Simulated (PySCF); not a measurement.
```xyz
20
charge 0, multiplicity 1
C     2.5283   -0.5105    0.5714
C     1.9260   -0.8081   -0.5734
C     0.6651   -0.2556   -1.0576
C     0.3038   -0.4685   -2.3228
C    -0.1585    0.5572   -0.1016
C    -1.6312    0.8579   -0.4376
C    -2.0111    0.5162    1.0093
C    -0.6357   -0.1376    1.1940
H     3.4717   -0.9559    0.8392
H     2.1191    0.1886    1.2789
H     2.4027   -1.5052   -1.2522
H    -0.5929   -0.0572   -2.7509
H     0.9167   -1.0546   -2.9870
H     0.3823    1.4792    0.1303
H    -1.8547    1.8666   -0.7790
H    -2.0511    0.1411   -1.1388
H    -2.1376    1.4016    1.6298
H    -2.8753   -0.1318    1.1398
H    -0.1047    0.1073    2.1116
H    -0.6680   -1.2200    1.0837
```

Geometry: an end point of a reaction path computed with GFN2-xTB.

What structure does this define?

The molecule is C8H12. SMILES: `C=CC(=C)C1CCC1`. Independent rings (smallest set): 1 of 4 members. Among its groups: alkene. Coordination, clear cases only: 4 C trigonal planar.

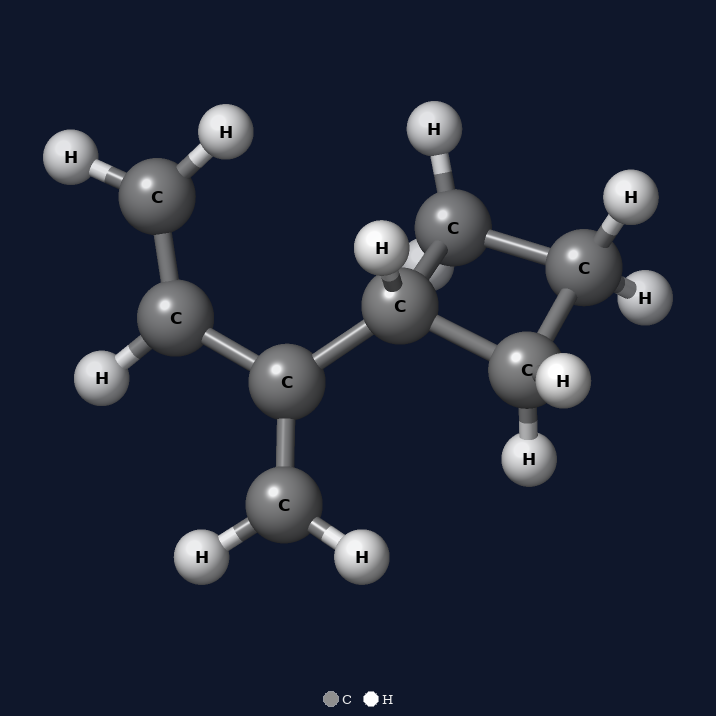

Cost: the PBE0/pcSseg-1 NMR shielding run behind this (20 atoms in its input) took 75 s of wall time on one thread (processor not recorded).
